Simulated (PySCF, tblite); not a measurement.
# C₆H₉BF₂Se: geometry, infrared bands and NMR shifts

What infrared bands and NMR shifts should C₆H₉BF₂Se (`FB(F)[C@@H]1[Se]C[C@H]2C[C@@H]1C2`) show?

Computed with tblite 0.8.0 and PySCF 2.14.0, with density-fitted response routines of our own, on a single molecule in the gas phase. Atoms are numbered from 0 throughout.

**1. Starting geometry**

19 atoms, charge 0, multiplicity 1; geometry from: force field or distance geometry start.

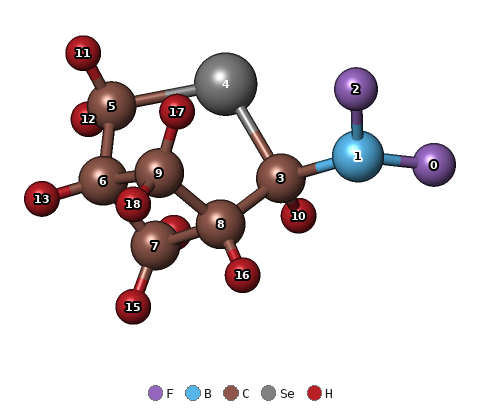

As it starts; fluorine purple, boron blue, carbon brown, selenium grey, hydrogen red, atoms numbered.

**2. Geometry optimisation with GFN2-xTB**

Job settings and geometry (Å):

```
{"job": {"kind": "relax", "xc": "GFN2-xTB", "basis": "xTB"}, "charge": 0, "multiplicity": 1}
F      3.887300     0.032000    -0.709700
B      2.645500    -0.614000    -0.292000
F      2.816900    -1.576600     0.807900
C      1.341900     0.260800    -0.362000
Se     0.820500     0.974100     1.386000
C     -1.130700     0.883700     1.449200
C     -1.584000     0.072000     0.257100
C     -0.945300     0.581400    -0.994000
C      0.150600    -0.481600    -0.892800
C     -0.694700    -1.140400     0.168100
H      1.532900     1.121700    -1.033600
H     -1.420400     0.433100     2.417500
H     -1.509700     1.922400     1.326700
H     -2.662200    -0.110600     0.186000
H     -0.550400     1.610000    -0.847200
H     -1.540300     0.498500    -1.913900
H      0.294500    -1.060500    -1.811100
H     -0.187000    -1.412600     1.104300
H     -1.274900    -1.984300    -0.254000
```

Run with:

```console
OMP_NUM_THREADS=1 python probes_run.py task.json out
```

This one command runs all jobs of the session in turn.

Output:

```text
step      E/eV     max force
  0    -852.79532    4.544
  1    -853.56032    2.549
  2    -853.83166    3.241
  3    -853.96555    0.955
  4    -854.02817    0.495
  5    -854.08708    0.778
  6    -854.11109    0.623
  7    -854.13723    0.351
  8    -854.15044    0.309
  9    -854.16368    0.349
 10    -854.17618    0.369
 11    -854.18973    0.284
 12    -854.20150    0.283
 13    -854.21271    0.322
 14    -854.22375    0.399
 15    -854.23404    0.361
 16    -854.24221    0.236
 17    -854.24827    0.180
 18    -854.25345    0.196
 19    -854.25792    0.196
 20    -854.26104    0.144
 21    -854.26322    0.111
 22    -854.26520    0.118
 23    -854.26760    0.142
 24    -854.27040    0.131
 25    -854.27284    0.112
 26    -854.27458    0.124
 27    -854.27612    0.113
 28    -854.27806    0.120
 29    -854.28060    0.132
 30    -854.28321    0.115
 31    -854.28522    0.094
 32    -854.28667    0.093
 33    -854.28801    0.090
 34    -854.28940    0.097
 35    -854.29081    0.100
 36    -854.29233    0.108
 37    -854.29411    0.106
 38    -854.29609    0.131
 39    -854.29780    0.107
 40    -854.29903    0.074
 41    -854.30014    0.076
 42    -854.30146    0.115
 43    -854.30285    0.084
 44    -854.30430    0.091
 45    -854.30553    0.078
 46    -854.30659    0.109
 47    -854.30767    0.120
 48    -854.30883    0.088
 49    -854.30970    0.063
 50    -854.31053    0.073
 51    -854.31148    0.119
 52    -854.31282    0.140
 53    -854.31439    0.092
 54    -854.31591    0.096
 55    -854.31708    0.132
 56    -854.31873    0.109
 57    -854.32119    0.132
 58    -854.32370    0.113
 59    -854.32591    0.104
 60    -854.32754    0.110
 61    -854.32907    0.102
 62    -854.33050    0.096
 63    -854.33153    0.186
 64    -854.33255    0.072
 65    -854.33317    0.049
 66    -854.33373    0.042
 67    -854.33408    0.048
 68    -854.33454    0.050
 69    -854.33483    0.039
 70    -854.33506    0.037
 71    -854.33521    0.029
 72    -854.33533    0.031
 73    -854.33544    0.031
 74    -854.33556    0.032
 75    -854.33570    0.034
 76    -854.33585    0.029
 77    -854.33601    0.029
 78    -854.33615    0.025
 79    -854.33627    0.026
 80    -854.33637    0.021
 81    -854.33643    0.021
 82    -854.33649    0.018
 83    -854.33656    0.030
 84    -854.33663    0.033
 85    -854.33673    0.028
 86    -854.33687    0.033
 87    -854.33705    0.029
 88    -854.33726    0.040
 89    -854.33746    0.044
 90    -854.33768    0.036
 91    -854.33798    0.043
 92    -854.33839    0.051
 93    -854.33886    0.067
 94    -854.33927    0.062
 95    -854.33954    0.037
 96    -854.33971    0.030
 97    -854.33984    0.031
 98    -854.33993    0.064
 99    -854.34006    0.028
100    -854.34020    0.018
101    -854.34030    0.024
102    -854.34038    0.020
103    -854.34043    0.019
104    -854.34047    0.018
105    -854.34054    0.020
106    -854.34065    0.030
107    -854.34075    0.026
108    -854.34082    0.016
109    -854.34087    0.012
110    -854.34092    0.014
111    -854.34097    0.017
112    -854.34103    0.016
113    -854.34108    0.012
114    -854.34111    0.013
115    -854.34112    0.011
116    -854.34113    0.005
```

Along the way: (not every step is listed)

| step | energy from step 0 (eV) | largest force (eV/Å) |
| --- | --- | --- |
| 0 | 0.0000 | 4.5444 |
| 1 | -0.7650 | 2.5487 |
| 2 | -1.0363 | 3.2410 |
| 3 | -1.1702 | 0.9552 |
| 4 | -1.2329 | 0.4954 |
| 5 | -1.2918 | 0.7778 |
| 6 | -1.3158 | 0.6228 |
| 7 | -1.3419 | 0.3514 |
| 8 | -1.3551 | 0.3090 |
| 18 | -1.4581 | 0.1961 |
| 28 | -1.4827 | 0.1201 |
| 38 | -1.5008 | 0.1310 |
| 48 | -1.5135 | 0.0883 |
| 58 | -1.5284 | 0.1125 |
| 68 | -1.5392 | 0.0503 |
| 78 | -1.5408 | 0.0250 |
| 88 | -1.5419 | 0.0400 |
| 98 | -1.5446 | 0.0637 |
| 108 | -1.5455 | 0.0155 |
| 111 | -1.5457 | 0.0166 |
| 112 | -1.5457 | 0.0158 |
| 113 | -1.5458 | 0.0117 |
| 114 | -1.5458 | 0.0132 |
| 115 | -1.5458 | 0.0110 |
| 116 | -1.5458 | 0.0054 |

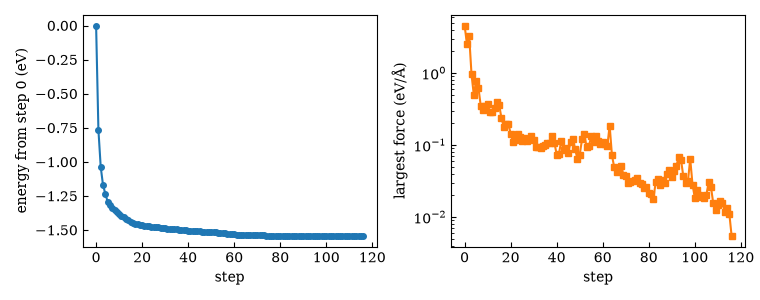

Energy and force, step by step.

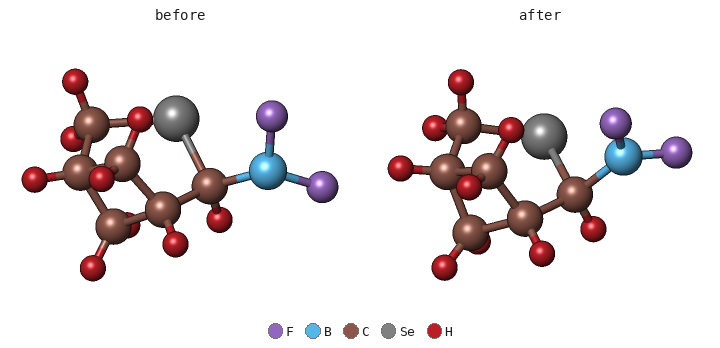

Before and after, at one scale.

Distances of close pairs at the start and the end, largest changes first:

| bond | before (Å) | after (Å) | change (Å) |
| --- | --- | --- | --- |
| B1–F2 | 1.472 | 1.319 | -0.152 |
| F0–B1 | 1.461 | 1.321 | -0.140 |
| C3–Se4 | 1.959 | 2.040 | +0.081 |
| C6–C7 | 1.494 | 1.537 | +0.043 |
| Se4–C5 | 1.954 | 1.995 | +0.040 |
| C8–C9 | 1.508 | 1.537 | +0.029 |
| C6–C9 | 1.506 | 1.535 | +0.029 |
| C7–H14 | 1.112 | 1.089 | -0.022 |

The final coordinates are the input of the step that follows.

**3. Vibrational analysis with GFN2-xTB**

Job settings and geometry (Å):

```
{"job": {"kind": "ir", "xc": "GFN2-xTB", "basis": "xTB"}, "charge": 0, "multiplicity": 1}
F      3.762597    -0.118332     0.134836
B      2.515037    -0.551571     0.115856
F      2.343713    -1.711072     0.721492
C      1.363834     0.318847    -0.502554
Se     0.918719     1.511015     1.091603
C     -0.939273     0.879027     1.448700
C     -1.500763     0.055101     0.310195
C     -1.100227     0.596953    -1.071668
C      0.108826    -0.354430    -1.028394
C     -0.636040    -1.182440     0.031118
H      1.744115     1.031304    -1.241115
H     -0.918826     0.300557     2.374042
H     -1.521791     1.788829     1.609150
H     -2.565815    -0.116384     0.482361
H     -0.880647     1.662338    -1.130491
H     -1.812831     0.326816    -1.846964
H      0.359188    -0.868543    -1.959600
H     -0.047409    -1.559306     0.863909
H     -1.202210    -1.999459    -0.409938
```

Output:

```text
mode    cm-1     km/mol
  1      39.6      0.10
  2      53.6      0.22
  3      80.1      2.03
  4     148.3      1.00
  5     226.3      1.15
  6     261.4      0.86
  7     309.5      4.82
  8     361.1      0.65
  9     393.3     13.17
 10     423.0      4.85
 11     490.4     42.87
 12     521.7     62.02
 13     562.2      1.43
 14     596.0     41.93
 15     762.6      0.17
 16     813.9      6.13
 17     834.8      0.12
 18     869.3      0.48
 19     900.4      0.76
 20     919.0     11.99
 21    1001.1      0.53
 22    1013.2      0.75
 23    1031.3      3.52
 24    1052.7      1.89
 25    1067.3      1.14
 26    1095.5      3.61
 27    1120.7      0.79
 28    1131.6      1.18
 29    1146.5      5.05
 30    1169.9     53.07
 31    1209.5     66.82
 32    1215.1     55.57
 33    1239.1      8.30
 34    1248.5     35.16
 35    1259.0     36.05
 36    1276.3    315.38
 37    1292.0    207.07
 38    1301.8     31.43
 39    1308.3     39.63
 40    1432.2      4.53
 41    1462.3      5.34
 42    1479.0      1.23
 43    2931.2     12.67
 44    2943.3     40.92
 45    2945.6     52.46
 46    2955.5     16.82
 47    2963.1     27.50
 48    2994.2     34.75
 49    3020.6     15.85
 50    3025.9     63.13
 51    3028.7     23.80
```

Which atoms move in the most intense modes:

| cm⁻¹ | km/mol | atoms |
| --- | --- | --- |
| 522 | 62.0 | B1 46 %, F0 14 %, C3 11 % |
| 1170 | 53.1 | H16 33 %, H10 12 %, C8 11 % |
| 1210 | 66.8 | B1 15 %, C8 12 %, H10 12 %, C6 11 % |
| 1215 | 55.6 | H11 24 %, C5 19 %, H12 18 % |
| 1276 | 315.4 | B1 62 %, F2 17 % |
| 1292 | 207.1 | B1 29 %, H10 24 %, C3 19 % |
| 2946 | 52.5 | H13 84 % |
| 3026 | 63.1 | H15 75 %, H18 16 % |

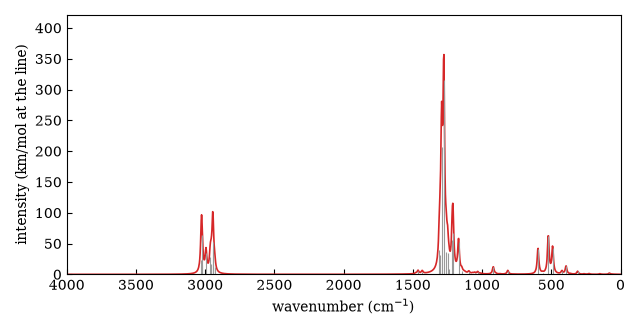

The infrared spectrum from these modes, unscaled. Lines are broadened to a width of 14 cm⁻¹ (Lorentzian).

**4. NMR shieldings: PBE0/pcSseg-1**

Settings changed since step 3:

```diff
@@ -1,2 +1,2 @@
-{"job": {"kind": "ir", "xc": "GFN2-xTB", "basis": "xTB"}, "charge": 0, "multiplicity": 1}
+{"job": {"kind": "nmr", "xc": "PBE0", "basis": "pcSseg-1"}, "charge": 0, "multiplicity": 1}
 F      3.762597    -0.118332     0.134836
```

Level: GIAO PBE0/pcSseg-1 NMR shielding, non-relativistic, gas phase.

Output:

```text
coarse grid: 76440 points
cycle   1  E = -2859.0781579481  dE =  3.929e-01  |g| = 9.233e-01  |ddm| = 4.153e+00
cycle   2  E = -2859.0288946371  dE =  4.926e-02  |g| = 9.825e-01  |ddm| = 9.446e-01
cycle   3  E = -2859.1600698163  dE = -1.312e-01  |g| = 1.699e-01  |ddm| = 6.489e-01
cycle   4  E = -2859.1644467130  dE = -4.377e-03  |g| = 3.702e-02  |ddm| = 1.395e-01
cycle   5  E = -2859.1646421918  dE = -1.955e-04  |g| = 1.366e-02  |ddm| = 3.847e-02
cycle   6  E = -2859.1646918424  dE = -4.965e-05  |g| = 2.269e-03  |ddm| = 1.557e-02
cycle   7  E = -2859.1646929517  dE = -1.109e-06  |g| = 8.735e-04  |ddm| = 3.000e-03
final grid: 163088 points
cycle   8  E = -2859.1646065109  dE =  2.870e-08  |g| = 1.141e-03  |ddm| = 3.350e-03
cycle   9  E = -2859.1646061791  dE =  3.318e-07  |g| = 1.620e-03  |ddm| = 2.406e-03
cycle  10  E = -2859.1646068257  dE = -6.466e-07  |g| = 1.538e-04  |ddm| = 1.514e-03
cycle  11  E = -2859.1646068311  dE = -5.402e-09  |g| = 9.848e-06  |ddm| = 1.424e-04
cycle  12  E = -2859.1646068311  dE = -2.137e-11  |g| = 5.054e-06  |ddm| = 1.896e-05
converged SCF energy = -2859.1646068311

GIAO shielding tensors (ppm)
atom      isotropic    diamagn.    paramagn.     s11        s22        s33       span
  0 F      251.125     464.355    -213.230    110.296    293.860    349.219    238.923
  1 B       75.756     191.982    -116.226     55.309     80.744     91.217     35.908
  2 F      271.078     468.657    -197.579    135.381    301.243    376.610    241.229
  3 C      151.015     250.401     -99.385    114.403    159.929    178.714     64.312
  4 Se    1742.472    2996.959   -1254.487   1508.790   1638.785   2079.842    571.052
  5 C      143.401     245.105    -101.704    111.917    155.553    162.733     50.816
  6 C      156.717     249.947     -93.231    140.652    158.373    171.125     30.473
  7 C      156.855     249.811     -92.957    145.207    160.812    164.544     19.338
  8 C      156.059     246.035     -89.977    141.161    155.528    171.487     30.325
  9 C      156.145     248.181     -92.036    140.265    163.422    164.746     24.481
 10 H       28.465      30.444      -1.979     23.587     25.948     35.861     12.273
 11 H       28.022      28.993      -0.971     22.177     26.460     35.428     13.251
 12 H       28.499      29.042      -0.543     22.218     26.482     36.797     14.579
 13 H       29.299      30.844      -1.545     23.995     27.239     36.663     12.668
 14 H       29.337      30.693      -1.356     23.777     29.072     35.160     11.383
 15 H       29.459      31.126      -1.667     26.219     26.506     35.651      9.433
 16 H       29.177      31.040      -1.863     23.762     27.752     36.017     12.255
 17 H       29.634      30.802      -1.168     24.734     29.179     34.990     10.255
 18 H       29.509      31.144      -1.636     26.254     26.883     35.390      9.135
```

Wall time 2.3 min (1 thread of Intel Xeon at 2.50GHz, shared host); peak memory 1.1 GiB.

The references, computed at this level on geometries of the same kind, shield at (ppm): ¹H TMS 31.72, ¹³C TMS 186.9, ¹⁹F CFCl3 170.9, ¹¹B BF3·OEt2 100.1, ⁷⁷Se Me2Se 1758. Their shielding less the atom's gives the shift. The references are single molecules in the gas phase, so shifts against H2O, NH3, PH3, H3PO4 or CFCl3 are not on the usual liquid scales and can be off by tens of ppm. Atoms listed in one row are averaged.

| atoms | environment | σ (ppm) | δ (ppm) |
| --- | --- | --- | --- |
| C5 | sp3 CH2 bonded to Se | 143.4 | 43.5 |
| C3 | sp3 CH bonded to B and Se | 151.0 | 35.9 |
| C8 | sp3 CH in a ring | 156.1 | 30.9 |
| C9 | sp3 CH2 in a ring | 156.1 | 30.8 |
| C6 | sp3 CH in a ring | 156.7 | 30.2 |
| C7 | sp3 CH2 in a ring | 156.9 | 30.1 |
| H11 | hydrogen on an sp3 CH2 bonded to Se | 28.02 | 3.70 |
| H10 | hydrogen on an sp3 CH bonded to B and Se | 28.47 | 3.25 |
| H12 | hydrogen on an sp3 CH2 bonded to Se | 28.50 | 3.22 |
| H16 | hydrogen on an sp3 CH in a ring | 29.18 | 2.54 |
| H13 | hydrogen on an sp3 CH in a ring | 29.30 | 2.42 |
| H14 | hydrogen on an sp3 CH2 in a ring | 29.34 | 2.38 |
| H15 | hydrogen on an sp3 CH2 in a ring | 29.46 | 2.26 |
| H18 | hydrogen on an sp3 CH2 in a ring | 29.51 | 2.21 |
| H17 | hydrogen on an sp3 CH2 in a ring | 29.63 | 2.08 |
| F0, F2 | fluorine bonded to B | 261.1 | -90.2 |
| B1 | boron bonded to C, 2 F | 75.8 | 24.3 |
| Se4 | selenium bonded to 2 C, in a 6-membered ring | 1742 | 16 |

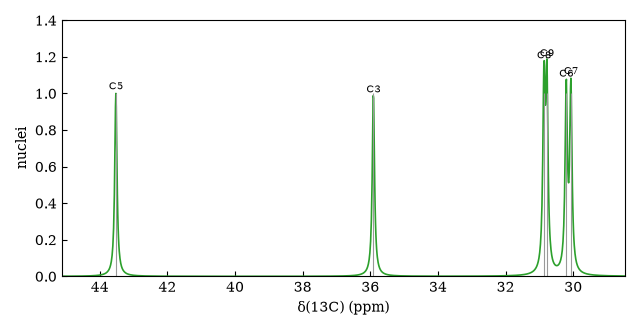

¹³C lines at the computed shifts, without couplings. Lines are broadened to a width of 0.08 ppm (Lorentzian).

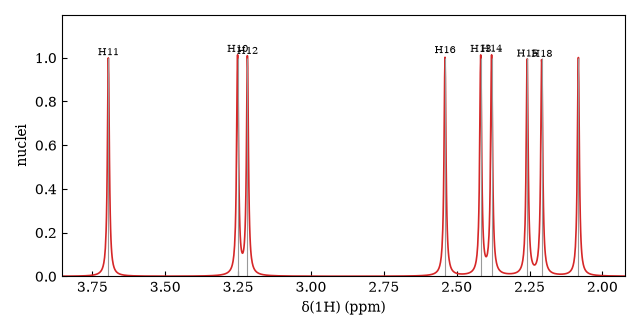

¹H lines at the computed shifts, without couplings. Lines are broadened to a width of 0.01 ppm (Lorentzian).

The run also stored atomic charges by several schemes (e):

| atoms | Mulliken | IAO | Hirshfeld | ESP fit |
| --- | --- | --- | --- | --- |
| F0, F2 | -0.29 | -0.32 | -0.14 | -0.27 |
| B1 | 0.84 | 0.70 | 0.28 | 0.62 |
| C3 | -0.43 | -0.37 | -0.11 | -0.27 |
| Se4 | -0.13 | 0.11 | 0.06 | -0.14 |
| C5 | -0.17 | -0.35 | -0.08 | -0.21 |
| C6 | -0.33 | -0.10 | -0.03 | 0.07 |
| C7 | -0.06 | -0.28 | -0.08 | -0.27 |
| C8 | -0.30 | -0.10 | -0.03 | 0.09 |
| C9 | -0.08 | -0.28 | -0.08 | -0.29 |

Hirshfeld charges:

F0 -0.15; B1 0.28; F2 -0.13; C3 -0.11; Se4 0.06; C5 -0.08; C6 -0.03; C7 -0.08; C8 -0.03; C9 -0.08; H10 0.04; H11 0.04; H12 0.04; H13 0.04; H14 0.03; H15 0.04; H16 0.04; H17 0.03; H18 0.04

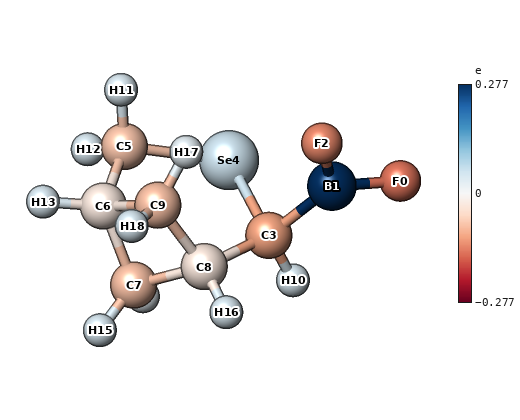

Hirshfeld charges, as colours on the atoms.

Mayer bond orders: F0–B1 1.12, B1–F2 1.10, B1–C3 0.89, C3–Se4 0.97, Se4–C5 0.99, C5–C6 1.01, C6–C7 0.97, C7–C8 0.97, C8–C9 0.97, C8–C3 0.98, C9–C6 0.97.

Ring of atoms C3, Se4, C5, C6, C7, C8: NICS(0) -3.3, NICS(1) -4.4, NICS(1)zz -0.3 ppm (means of both faces).

Ring of atoms C6, C7, C8, C9: NICS(0) -1.5, NICS(1) -2.3, NICS(1)zz -6.3 ppm (means of both faces).

The two faces differ (NICS(1)zz -12.9 and 0.4 ppm).

**5. What came out**

```
                                                                 quantity                                                     value
                                strongest single infrared mode (GFN2-xTB)                                     1276 cm⁻¹, 315 km/mol
                                             zero-point energy (GFN2-xTB)                                             90.0 kcal/mol
                                   ¹³C shifts against TMS (PBE0/pcSseg-1)                    43.5, 35.9, 30.9, 30.8, 30.2, 30.1 ppm
                                    ¹H shifts against TMS (PBE0/pcSseg-1)  3.70, 3.25, 3.22, 2.54, 2.42, 2.38, 2.26, 2.21, 2.08 ppm
¹⁹F shifts against CFCl3 (PBE0/pcSseg-1, means over atoms taken as alike)                                                 -90.2 ppm
                              ¹¹B shifts against BF3·OEt2 (PBE0/pcSseg-1)                                                  24.3 ppm
                                ⁷⁷Se shifts against Me2Se (PBE0/pcSseg-1)                                                    16 ppm
```

Relaxing lowered the energy by 1.546 eV in 116 steps; the close pair that moved most is B1–F2, from 1.472 to 1.319 Å. All 51 modes are real, so the xTB geometry is a minimum. The strongest single mode, at 1276 cm⁻¹, moves mainly B1. Unscaled tight-binding wavenumbers are off by several per cent, some by more. Its intensities can rank the bands wrongly. At PBE0/pcSseg-1: The largest span, 571 ppm, is at Se4, where the paramagnetic term is -1254 ppm. Spin-orbit coupling is left out, which matters for shieldings and couplings at and beside the heavy atoms.
